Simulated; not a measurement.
# A ladder of settings on Ge(100) slab, H on both faces (72 atoms), part 3 of 3

One fixed geometry of Ge(100) slab, H on both faces (72 atoms) is solved on a ladder of settings. A setting counts as converged where the r.m.s. difference of forces stays under 1 % of the r.m.s. force.

Kohn-Sham DFT, PBE, PAW (set soft_2), plane waves.

The cell: 36 Ge and 36 H. Only the Γ point is sampled, in a cell whose shortest periodic width is 12 Å.

So far. Step 6 (Functional r2SCAN (500 eV)): Forces differ from the reference by 114 meV/Å r.m.s., 32 % of their size; the gap by +0.42 eV. It took 78 s and 10 cycles; the reference's time can't be set against it, since the two runs asked for unlike analyses. Step 7 (Other settings): Forces differ from the reference by 0.007 meV/Å r.m.s., 0.002 % of their size, well within a tolerance of 1 %.

## Step 9: What the reference run shows (continued)

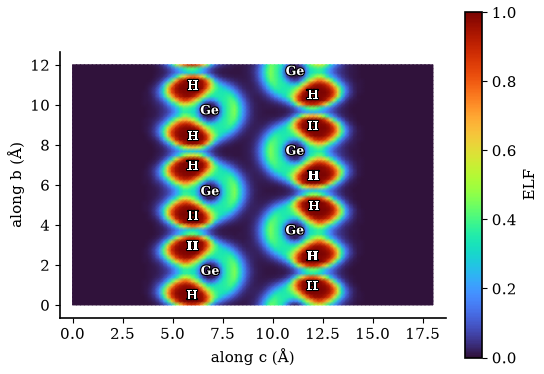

ELF in the cb plane at fractional x = 0.165, with atoms of Ge and H within 0.2 Å of it. It is the smooth field of the valence electrons, not physical close to the nuclei. The map starts off the cell's origin, so that atoms lie inside it.

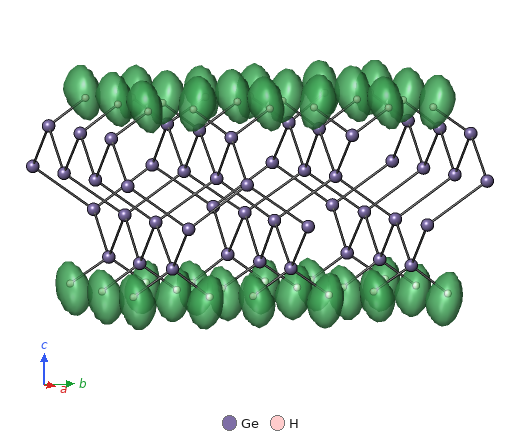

Surface of ELF = 0.85.

Mean Löwdin charges: Ge +0.09, H -0.04 e (they miss 0.31 % of the electrons, so they add up to more than the cell's charge). Charges this small depend on the projection, at times even in sign. The largest share in the top eV of filled states is Ge p (90 % of the projected weight), and in the lowest eV of empty states Ge p (52 % of the projected weight). The potential stands 4.74 eV above the highest filled level over the upper face and 4.72 eV under the lower one, a reading of the ionisation potential at this level on the run's k-points.

## Step 10: Distances and neighbours

These statistics describe the geometry on which the runs were made.

Normalised to the volume that the atoms fill. g(r), total and by pair (bins of 0.2 Å):

| r (Å) | total | Ge-Ge | Ge-H | H-H |
| --- | --- | --- | --- | --- |
| 1.40 | 0.98 | 0.00 | 0.82 | 2.30 |
| 1.60 | 3.19 | 0.00 | 4.70 | 3.37 |
| 1.80 | 0.00 | 0.00 | 0.00 | 0.00 |
| 2.00 | 0.00 | 0.00 | 0.00 | 0.00 |
| 2.20 | 0.00 | 0.00 | 0.00 | 0.00 |
| 2.40 | 1.85 | 6.13 | 0.00 | 1.29 |
| 2.60 | 0.28 | 0.34 | 0.00 | 0.78 |
| 2.80 | 0.48 | 0.00 | 0.95 | 0.00 |
| 3.00 | 0.29 | 0.00 | 0.58 | 0.00 |
| 3.20 | 0.54 | 0.00 | 1.07 | 0.00 |
| 3.40 | 0.65 | 0.00 | 1.29 | 0.00 |
| 3.60 | 0.00 | 0.00 | 0.00 | 0.00 |
| 3.80 | 0.00 | 0.00 | 0.00 | 0.00 |
| 4.00 | 2.65 | 6.46 | 0.45 | 3.22 |
| 4.20 | 1.85 | 0.00 | 3.06 | 1.26 |
| 4.40 | 0.45 | 0.00 | 0.82 | 0.15 |
| 4.60 | 0.76 | 2.59 | 0.00 | 0.43 |
| 4.80 | 0.60 | 1.50 | 0.08 | 0.73 |
| 5.00 | 0.49 | 0.00 | 0.98 | 0.00 |
| 5.20 | 0.42 | 0.00 | 0.84 | 0.00 |
| 5.40 | 0.57 | 0.00 | 1.00 | 0.26 |
| 5.60 | 0.80 | 1.52 | 0.00 | 1.66 |
| 5.80 | 0.05 | 0.09 | 0.00 | 0.11 |
| 6.00 | 0.50 | 0.00 | 0.82 | 0.35 |
| 6.20 | 0.56 | 1.70 | 0.25 | 0.04 |
| 6.40 | 0.50 | 0.00 | 0.65 | 0.72 |
| 6.60 | 0.90 | 0.00 | 1.71 | 0.18 |
| 6.80 | 0.39 | 0.33 | 0.33 | 0.57 |

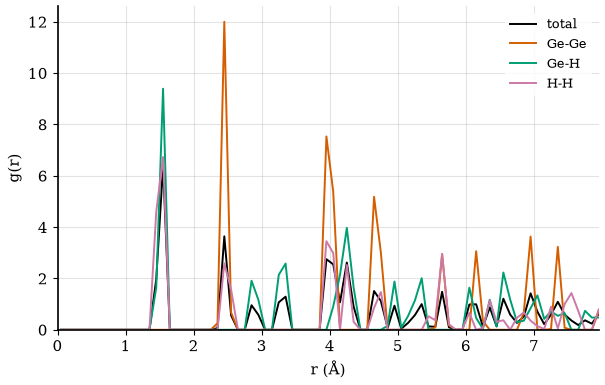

Pair distribution functions.

Bonds by pair of elements; cutoffs follow the first minimum of g(r), held within bounds set by covalent radii, and pairs that aren't listed don't count as bonded:

| pair A-B | cutoff (Å) | bonds | mean length (Å) | spread (Å) | shortest (Å) | B about A | A about B |
| --- | --- | --- | --- | --- | --- | --- | --- |
| Ge-Ge | 2.88 | 54 | 2.45 | 0.028 | 2.38 | 3 | 3 |
| Ge-H | 1.94 | 36 | 1.53 | 0.027 | 1.47 | 1 | 1 |

How many atoms have how many bonded neighbours:

| element | mean | 1 | 4 |
| --- | --- | --- | --- |
| Ge | 4 | 0 | 36 |
| H | 1 | 36 | 0 |

Bond angles (no mean is given where the spread exceeds 20°):

| angle | count | mean (°) | spread (°) |
| --- | --- | --- | --- |
| Ge-Ge-Ge | 126 | 109 | 0.9 |
| Ge-Ge-H | 72 | 110 | 1.4 |
| H-Ge-H | 18 | 109 | 1.6 |

For some of the pairs, g(r) has its first main peak near 2.45 Å (Ge-Ge), 1.53 Å (Ge-H) and 1.51 Å (H-H). With the cutoffs above, all Ge atoms have 4 and all H atoms have 1 bonded neighbour. The Ge-Ge-Ge angle averages 109° with a spread of 0.9°.

Local excerpt of 8 atoms (numbers count through the whole input) about Ge8, which bears the longest force; x, y, z are measured from there.

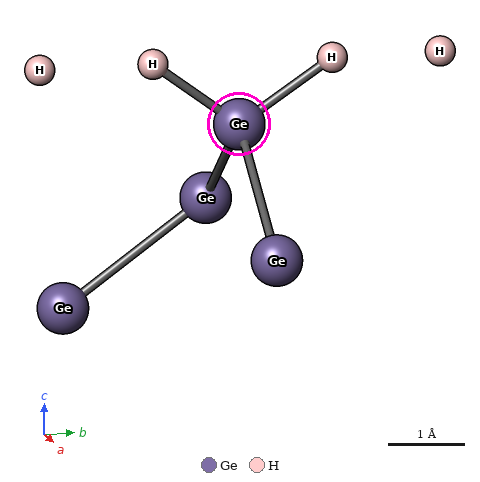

The atoms of the table, within 4.0 Å (arrows a, b, c point along x, y, z); some may hide others; the central atom is ringed.

| atom | x | y | z | distance (Å) | bonds | Löwdin charge (e) | Fx | Fy | Fz (eV/Å) |
| --- | --- | --- | --- | --- | --- | --- | --- | --- | --- |
| Ge8 | 0.00 | 0.00 | 0.00 | 0.00 | 4 | 0.18 | 0.26 | 0.76 | -1.02 |
| H44 | 0.00 | -1.18 | 0.88 | 1.47 | 1 | -0.04 | -0.01 | -0.62 | 0.68 |
| H43 | 0.04 | 1.26 | 0.86 | 1.53 | 1 | -0.04 | -0.03 | -0.17 | 0.14 |
| Ge3 | -1.98 | 0.02 | -1.43 | 2.44 | 4 | 0.00 | 0.05 | 0.29 | 0.32 |
| Ge15 | 2.04 | 0.02 | -1.42 | 2.48 | 4 | 0.00 | -0.29 | 0.17 | 0.43 |
| H48 | 0.05 | 2.74 | 0.87 | 2.88 | 1 | -0.04 | 0.03 | 0.70 | -0.23 |
| H40 | 0.03 | -2.74 | 0.89 | 2.88 | 1 | -0.04 | 0.06 | -0.14 | 0.14 |
| Ge2 | -1.97 | -1.94 | -2.84 | 3.96 | 4 | 0.00 | 0.00 | -0.42 | -0.17 |

The column of bonds counts only the pairs Ge-Ge within 2.88 Å, Ge-H within 1.94 Å; other neighbours, such as metal atoms beside each other in a compound, aren't counted, and periodic images can show an atom twice.

## Step 11: Summary of results

| Property | Result |
| --- | --- |
| free energy per atom | -2155.1961 eV/atom |
| r.m.s. force component | 0.3544 eV/Å |
| gap (highest filled to lowest empty level) | 1.691 eV |
| potential in mid-vacuum, over the Fermi level | 4.729 eV |
| wall time of the 6 DFT runs | 5.9 min |

**Reading.** Tightening the reference moves its forces by 0.30 % with a cutoff of 600 eV and 0.12 % with cutting off the images along the normal, within the tolerance. No finished run tests a denser k-mesh on its own, so convergence there is open. Of the other numerical variants, scf.initial_density.chi_scale = 0.1, scf.mixing.algorithm = "broyden" and scf.mixing.beta = 0.1 (0.002 %) stays within 1 % of the reference. Among the changes of functional, dispersion, potentials or spin set against this reference, functional r2SCAN (500 eV) moves the forces most, by 114 meV/Å r.m.s. (32 %).

Between filled and empty levels lie 1.69 eV at Γ alone; the mesh holds the band edges only if they fold onto it, so the gap at this level can be narrower or closed, and states at the surface or the caps may set it. The potential stands 4.74 eV above the highest filled level over the upper face and 4.72 eV under the lower one, a reading of the ionisation potential at this level on the run's k-points. With the cutoffs above, all Ge atoms have 4 and all H atoms have 1 bonded neighbour.

Caveats: The geometry was built by rule, was displaced at random and isn't relaxed at this level: its force components are 0.35 eV/Å r.m.s.

Measured cost of this study's runs, whether or not they are used above (SCF and DOS, GeH, 72 atoms, k-mesh 1×1×1), all on 4 threads of Arm Neoverse V2, shared host:

| level | cutoff | runs | wall time |
| --- | --- | --- | --- |
| PBE | 420 eV | 3 | 35 to 78 s each |
| PBE | 600 eV | 1 | 47 s |
| r2SCAN | 500 eV | 2 | 77 to 78 s each |

[Hosts, paths, dates, database ids (printed as entryN), source tags and the programs' standing remarks are cut or masked in the printed files.]
